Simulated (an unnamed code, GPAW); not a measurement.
# Ballistic transport through C2 in line between two Ir chains, from relaxation to T(E), part 2 of 4

Wanted: T(E) of C2 in line between two Ir chains at a relaxed geometry in two programs, beside the unrelaxed structure.

GPAW 26.7.0 and the unnamed code; unnamed-code plane waves; relaxation of the junction with the lead ends held (the session's first sound run).

So far. Step 2 (Relaxing the atoms): The relaxation lowered the energy of the cell by 2.02 eV.

**3. Plane-wave reference (PBE)**

Plane waves give the reference curve, free of the bias of atom-centred orbitals.

This step: unnamed-code plane waves; Landauer transmission by layers, zero bias (unnamed code).

Input file input.yaml:

```yaml
crystal:
  lattice:
    - [9.0, 0.0, 0.0]
    - [0.0, 9.0, 0.0]
    - [0.0, 0.0, 39.257]
  atoms:
    - { symbol: Ir, position: [0.5, 0.5, 0.0292941386] }
    - { symbol: Ir, position: [0.5, 0.5, 0.0878824159] }
    - { symbol: Ir, position: [0.5, 0.5, 0.1464706931] }
    - { symbol: Ir, position: [0.5, 0.5, 0.2050589704] }
    - { symbol: Ir, position: [0.5, 0.5, 0.2636472476] }
    - { symbol: Ir, position: [0.5, 0.5, 0.3222355249] }
    - { symbol: Ir, position: [0.4924625656, 0.426841207, 0.3811908606] }
    - { symbol: Ir, position: [0.5062095133, 0.5426712984, 0.4357598091] }
    - { symbol: C, position: [0.5023041814, 0.506204262, 0.4830879829] }
    - { symbol: C, position: [0.5002313048, 0.4935124715, 0.5168818568] }
    - { symbol: Ir, position: [0.4922639106, 0.457625264, 0.5641970983] }
    - { symbol: Ir, position: [0.5163622302, 0.5714195661, 0.6187867706] }
    - { symbol: Ir, position: [0.5, 0.5, 0.6777644751] }
    - { symbol: Ir, position: [0.5, 0.5, 0.7363527524] }
    - { symbol: Ir, position: [0.5, 0.5, 0.7949410296] }
    - { symbol: Ir, position: [0.5, 0.5, 0.8535293069] }
    - { symbol: Ir, position: [0.5, 0.5, 0.9121175841] }
    - { symbol: Ir, position: [0.5, 0.5, 0.9707058614] }
kpoints:
  mp_grid: { grid: [1, 1, 2] }
hamiltonian:
  xc: pbe
scf:
  occupations: { method: fermi_dirac, width: 0.1 }
output:
  transmission:
    leads: [[0, 1]]
    e_range: [-2, 2]
    de: 0.025
    kmesh: [1, 1]
    reduced_basis: true
  write_potential: true
  write_density: true
  volumetric_format: npy
```

Command:

```console
$ dft run input.yaml --threads 4 --pin off --max-ram 8192MiB --backend cpu --events-out ev --progress --plain --runs-dir out
```

Numbers of over 12 decimals in the logs are rounded to 6 here.

Log:

```text
[...]
Crystal: 18 atoms, lattice volume = 3179.817 Å³
Basis set: ecut = 420 eV, 62007 PW (Γ)
Bands: 168, of which v1, the nominal top of the filled ones, is band 140 counted from 1 (139 counted from 0)
Symmetry: 1 space group operations
[...]
k-points: 2
[...]
SCF iter   1: F=—  HF=-191404.371331 eV  |F-HF|=—  |Δ(HF+E_count)|=         —  Δρ=1.05e-2  dr2=2.73e1  ethr=1.77e-3  ⟨swp⟩=7.5  Hψ=1289  notcnv=0
[...]
SCF iter  11: F=-191404.194985 eV  HF=-191404.194985 eV  |F-HF|=2.87e-8  |Δ(HF+E_count)|=   8.93e-9  Δρ=9.11e-7  dr2=4.65e-8  ethr=3.57e-11  ⟨swp⟩=12.0  Hψ=856  notcnv=0
SCF 1 converged in 11 iterations: F = -191404.194985 eV  dr2 = 4.65e-8
[...]
transmission: 49 of 294 steps passed
transmission: 98 of 294 steps passed
[...]
transmission: 294 of 294 steps passed
WARN: The output density's exchange-correlation potential varies sharply where the density is thin. Do not read a vacuum level from v_tot or v_xc, or from such a field of the output density. On a cell that repeats whose density bears no net charge and no dipole along the vacuum's axis use v_es (v_loc + v_h of the components); under efield.dipole_correction with no amplitude use v_es + v_field, which holds any externa [...]
SCF converged after 11 iterations
Free energy (F): -191404.194985 eV
[...]
Internal energy: -191402.587116 eV  (E = F + TS)
E sigma→0 (E₀):  -191403.391051 eV
Entropy (-TS):   -1.607869 eV (-89.326 meV/atom)
Fermi energy:    -3.510031 eV
[...]
--- Band table (eV) ---
  k-point 0: bands = [... 136 lower, -3.6155, -3.5981, -3.5850, -3.5308, -3.5033, -3.4799, -3.4724, -3.4285, ... 24 higher]
  k-point 1: bands = [... 136 lower, -3.6447, -3.5914, -3.5596, -3.5580, -3.5443, -3.4759, -3.4735, -3.3919, ... 24 higher]
--- Transmission ---
  basis      : 717 plane waves across, 49 finite elements along
  points     : 1, standing for a mesh of 1 x 1
  filling    : by the input's occupations and mesh, since the crystals that have channels conduct as metals do. If one of these is a semiconductor, that mesh has misplaced its level
  energies   : 161 from -2.000000 to 2.000000 eV about the Fermi level, 0.025000 eV apart; the leads are filled to 0.000000 eV, and channels, transmission and decay are at 0.000000 eV
  crystal 0  : Ir1, at the sites [0, 1], period 2.3000 Å, over 27.60 Å; its Hamiltonian steps by up to 11.9 meV
    offset         : up to 0.0000 Å between an atom of the period and one for which it stands
    filled         : 6.4 meV over the level at which it is neutral
    channels       : 6.000000e0 a spin
    conductance    : 5.5441e14 S/m² at 300 K; may be off by some 0.0 % by where its bands' edges are placed, 0.7 % from the distance to neutral
  junction   : crystal 0 to crystal 0, 0.70 to 37.65 Å
    transmission   : 2.068025e0 a spin
    error estimate : 1.174554e-3 a spin from the reduction of the transverse basis, at the most 3.045902e-3 at 0.025000 eV
    conductance    : 1.9584e14 S/m² at 300 K (1.9544e14 on every other energy)
    error estimate : 0.2 % from the energy spacing and 0.0 % from band edges of the leads and from resonances (wavevectors taken as independent; lower de), 0.1 % from the reduction of the transverse basis, 1.2 % from the steps of its leads' Hamiltonians or their offsets (lay more layers), 0.1 % from the distance to neutral
    resistance     : 3.3026e-3 Ω µm² beyond half of each lead's own
```

Elapsed: 92 s, on 4 threads of Intel Xeon Platinum 8559C (Emerald Rapids), shared host; peak memory 4.8 GiB.

In the SCF lines HF is the Harris–Foulkes energy and dr2 the Hartree energy of the density residual, in eV; the loop may stop once dr2 is under the threshold and the program's other checks hold. Hψ counts applications of the Hamiltonian.

Numbers from this step:

| Quantity | Value |
| --- | --- |
| free energy | -191404.1950 eV |
| lead level | 0 eV from the Fermi level |
| transmission at the Fermi level (one spin) | 2.068 |
| open channels of the lead at the Fermi level (one spin) | 6 |
| step of the potential along the lead | 11.9 meV |
| offset of the lead | 0 Å |
| filling of the lead less its bulk value, in size | 6.4 meV |
| conductance | 2.047 G₀ |

One spin. The transmission, zone mean by energy, zero at the Fermi level:

| energy (eV) | transmission, zone mean |
| --- | --- |
| -2.0000 | 1.39 |
| -1.7500 | 1.84 |
| -1.5000 | 1.95 |
| -1.2500 | 2.13 |
| -1.0000 | 1.84 |
| -0.7500 | 1.79 |
| -0.5000 | 1.33 |
| -0.2500 | 1.78 |
| 0.0000 | 2.07 |
| 0.0500 | 2.08 |
| 0.2500 | 1.50 |
| 0.5000 | 1.43 |
| 0.7500 | 1.37 |
| 1.0000 | 0.429 |
| 1.2500 | 0.131 |
| 1.5000 | 0.0477 |
| 1.7500 | 0.0368 |
| 2.0000 | 0.0278 |

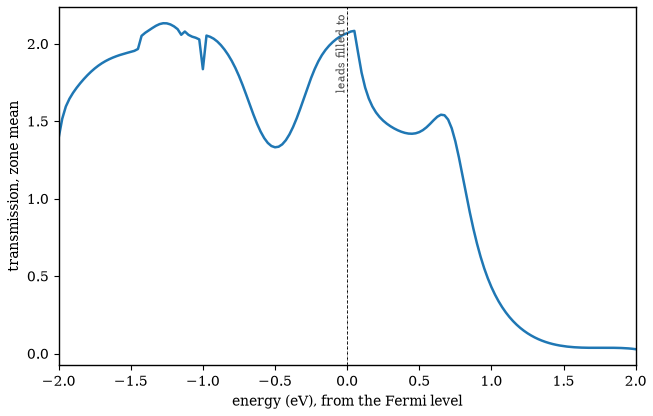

Transmission, zone mean against energy.

One spin. The open channels, zone mean by energy, zero at the Fermi level:

| energy (eV) | open channels, zone mean |
| --- | --- |
| -2.000 | 3 |
| -1.800 | 4 |
| -1.600 | 4 |
| -1.400 | 6 |
| -1.200 | 6 |
| -1.000 | 6 |
| -0.800 | 6 |
| -0.600 | 6 |
| -0.400 | 6 |
| -0.200 | 6 |
| 0.000 | 6 |
| 0.200 | 4 |
| 0.400 | 4 |
| 0.600 | 4 |
| 0.800 | 4 |
| 1.000 | 3 |
| 1.200 | 3 |
| 1.400 | 3 |
| 1.600 | 3 |
| 1.800 | 3 |
| 2.000 | 3 |

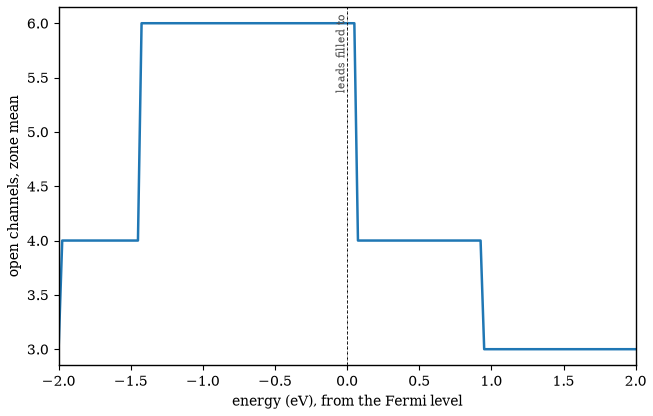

Open channels, zone mean, plotted against energy.

Crystal 0, spin -, k parallel (0, 0); distinct values, listed up to 1.5 1/Å. Im kz of the slowest decaying states against energy, zero at the Fermi level:

| energy (eV) | decay 1 (Å⁻¹) | decay 2 (Å⁻¹) | decay 3 (Å⁻¹) | decay 4 (Å⁻¹) |
| --- | --- | --- | --- | --- |
| -2.0000 | 0.0573 | 0.550 | 0.550 | 1.33 |
| -1.7500 | 0.416 | 0.417 | 1.31 | 1.31 |
| -1.5000 | 0.187 | 0.189 | 1.28 | 1.28 |
| -1.2500 | 1.26 | 1.26 | 1.32 | 1.43 |
| -1.0000 | 1.23 | 1.23 | 1.29 | 1.41 |
| -0.7500 | 1.20 | 1.20 | 1.27 | 1.38 |
| -0.5000 | 1.18 | 1.18 | 1.24 | 1.36 |
| -0.2500 | 1.15 | 1.15 | 1.21 | 1.33 |
| 0.0000 | 1.12 | 1.12 | 1.18 | 1.31 |
| 0.2500 | 0.282 | 0.282 | 1.09 | 1.09 |
| 0.5000 | 0.412 | 0.412 | 1.06 | 1.06 |
| 0.7500 | 0.500 | 0.500 | 1.03 | 1.03 |
| 1.0000 | 0.0936 | 0.566 | 0.566 | 1.00 |
| 1.2500 | 0.214 | 0.620 | 0.620 | 0.969 |
| 1.5000 | 0.282 | 0.664 | 0.664 | 0.937 |
| 1.7500 | 0.331 | 0.702 | 0.702 | 0.904 |
| 2.0000 | 0.370 | 0.734 | 0.734 | 0.870 |

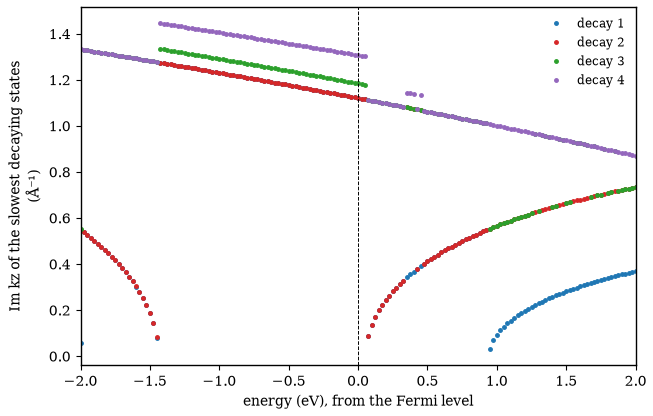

Im kz of the slowest decaying states, plotted against energy.

Crystal 0, spin -, k parallel (0, 0). Re kz of states that move upwards against energy, zero at the Fermi level:

| energy (eV) | channel 1 (Å⁻¹) | channel 2 (Å⁻¹) | channel 3 (Å⁻¹) | channel 4 (Å⁻¹) | channel 5 (Å⁻¹) | channel 6 (Å⁻¹) |
| --- | --- | --- | --- | --- | --- | --- |
| -2.000 | -0.680 | -0.680 | 0.708 | - | - | - |
| -1.500 | -0.600 | -0.600 | 0.412 | 0.750 | - | - |
| -1.000 | -0.525 | -0.525 | 0.527 | 0.527 | 0.590 | 0.796 |
| -0.500 | -0.452 | -0.451 | 0.720 | 0.827 | 0.827 | 0.855 |
| 0.000 | -0.380 | -0.379 | 0.806 | 0.951 | 1.21 | 1.21 |
| 0.500 | -0.307 | -0.307 | 0.859 | 1.09 | - | - |
| 1.000 | -0.233 | -0.233 | 0.902 | - | - | - |
| 1.500 | -0.153 | -0.152 | 0.941 | - | - | - |
| 2.000 | -0.0498 | -0.0487 | 0.980 | - | - | - |

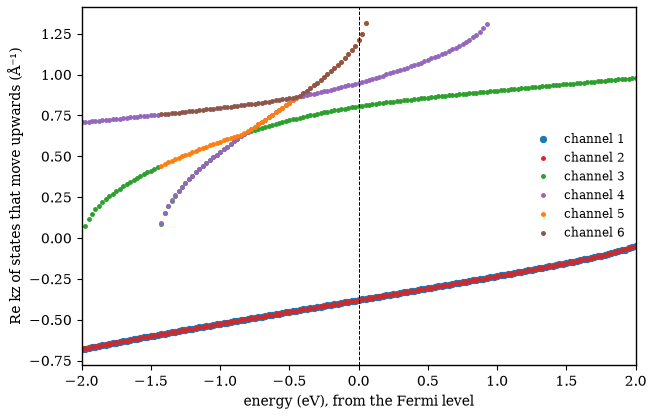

Re kz of states that move upwards against energy.

The electrostatic potential energy of an electron (with the applied field's), less the Fermi level, planar mean oscillates, so the rows of the table below give means over windows of 2.33 Å about each position, cut where the curve ends. Its first 14 maxima inside the range that stand out by 2 % of the span (Å: eV): 2.3: 5.28, 4.7: 5.27, 6.8: 5.26, 9.2: 5.27, 11.5: 5.27, 13.8: 5.22, 16.0: 5.03, 18.3: 5.43, 19.6: 5.44, 20.9: 5.44, 23.3: 5.03, 25.4: 5.22, 27.8: 5.27, 30.1: 5.27. Its first 14 minima: 1.2: 3.45, 3.5: 3.45, 5.8: 3.46, 8.0: 3.45, 10.3: 3.43, 12.6: 3.42, 15.0: 3.40, 17.2: 3.51, 18.9: 4.73, 20.4: 4.73, 22.1: 3.51, 24.3: 3.40, 26.6: 3.42, 28.9: 3.43.

Electrostatic potential energy of an electron (with the applied field's), less the Fermi level, planar mean against z; means over each step:

| z (Å) | electrostatic potential energy of an electron (with the applied field's), less the Fermi level, planar mean (eV) |
| --- | --- |
| 1.17 | 4.37 |
| 3.50 | 4.37 |
| 5.83 | 4.37 |
| 8.16 | 4.37 |
| 10.48 | 4.35 |
| 12.82 | 4.33 |
| 15.14 | 4.27 |
| 17.48 | 4.43 |
| 19.80 | 5.04 |
| 22.13 | 4.38 |
| 24.46 | 4.30 |
| 26.80 | 4.34 |
| 29.12 | 4.35 |
| 31.45 | 4.36 |
| 33.79 | 4.37 |
| 36.12 | 4.36 |
| 38.45 | 4.15 |

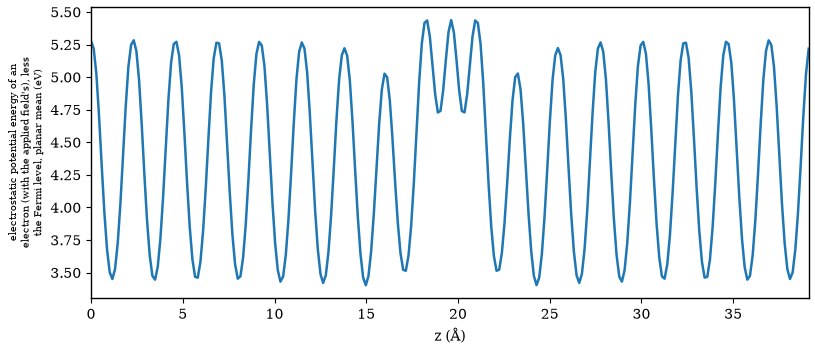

Electrostatic potential energy of an electron (with the applied field's), less the Fermi level, planar mean against z.

The valence density, planar mean oscillates, so the rows of the table below give means over windows of 2.33 Å about each position, cut where the curve ends. Its first 14 maxima inside the range that stand out by 2 % of the span (Å: e/Å³): 1.2: 0.179, 3.5: 0.179, 5.8: 0.178, 8.0: 0.178, 10.3: 0.179, 12.6: 0.180, 15.0: 0.179, 17.2: 0.180, 20.5: 0.0383, 22.1: 0.180, 24.3: 0.179, 26.6: 0.180, 28.9: 0.179, 31.3: 0.178. Its first 14 minima: 2.3: 0.0278, 4.7: 0.0279, 6.8: 0.0281, 9.2: 0.0279, 11.5: 0.0278, 13.8: 0.0263, 16.0: 0.0313, 18.2: 0.0300, 21.1: 0.0300, 23.3: 0.0313, 25.4: 0.0263, 27.8: 0.0278, 30.1: 0.0279, 32.4: 0.0281.

Valence density, planar mean against z; means over each step:

| z (Å) | valence density, planar mean (e/Å³) |
| --- | --- |
| 1.17 | 0.0905 |
| 3.50 | 0.0904 |
| 5.83 | 0.0905 |
| 8.16 | 0.0905 |
| 10.48 | 0.0904 |
| 12.82 | 0.0902 |
| 15.14 | 0.0922 |
| 17.48 | 0.0912 |
| 19.80 | 0.0370 |
| 22.13 | 0.0914 |
| 24.46 | 0.0911 |
| 26.80 | 0.0905 |
| 29.12 | 0.0905 |
| 31.45 | 0.0905 |
| 33.79 | 0.0906 |
| 36.12 | 0.0906 |
| 38.45 | 0.107 |

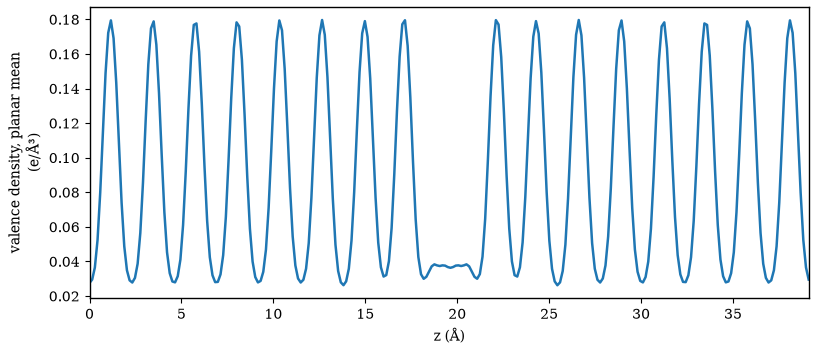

Valence density, planar mean, plotted against z.

T at the Fermi level is 2.07 of 6 open channels a spin, without spin-orbit coupling, which is large for these atoms.

[end of part 2 of 4]

[Logs are printed without paths, hosts, clocks, repeated set-up lines and the standing remarks that a program may print on its own settings, such as how far it seeks lower states.]

[Hosts, paths, dates, database ids (printed as entryN), source tags and the programs' standing remarks are cut or masked in the printed files.]
